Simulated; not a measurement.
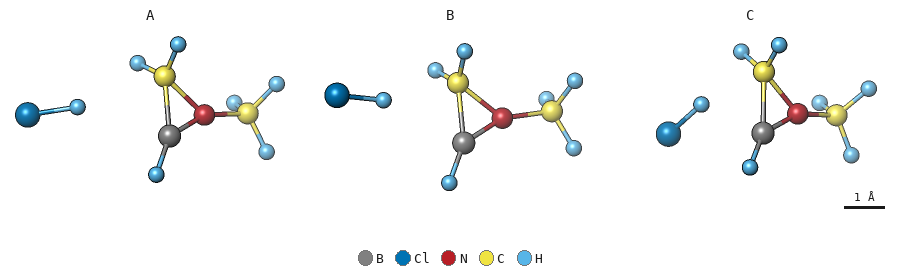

3 geometries from one relaxation of C₂H₇BClN (started from a transition state, displaced along its imaginary mode), in shuffled order. A ball-and-stick model, seen at a tilt.

All numbers below come from RKS PBE0-D4/def2-TZVP. Settings: force threshold 0.005 eV/Å; at most 200 steps.

**Order the frames from highest to lowest energy.**

C, A, B. They are steps 0, 8, 24, at +13.9 kcal/mol, +1.04 kcal/mol relative to the last. The atom that moves furthest after the best rigid fit is the Cl atom (2.09 Å). By element the largest moves are Cl 2.09 Å, H 0.84 Å, C 0.57 Å, B 0.54 Å, N 0.30 Å. Among the contacts that change: B–Cl 2.595 → 3.625 Å, Cl–H 1.238 → 1.297 Å, B–C 1.603 → 1.581 Å, C–N 1.446 → 1.463 Å. Bond angles that change, for instance: B–C–H 128.4° → 122.0°, B–C–H 116.5° → 122.0°, C–B–H 149.7° → 154.3°. Over 23 accepted moves (24 points after the start) the energy falls by 13.9 kcal/mol. Largest force component: 3.6 eV/Å at the start, 0.0033 eV/Å at the end. The line search rejected the trial step at point 14 of the run, counted from 0.

The PBE0-D4/def2-TZVP run behind this (12 atoms in its input) needed 35 s on 8 threads of Arm Neoverse V2. Launch command: `dft run in.yaml --threads 8 --pin off --events-out ev --progress --plain --max-ram 19148MiB`. The host was shared, so the time is rough. The program was a development build.
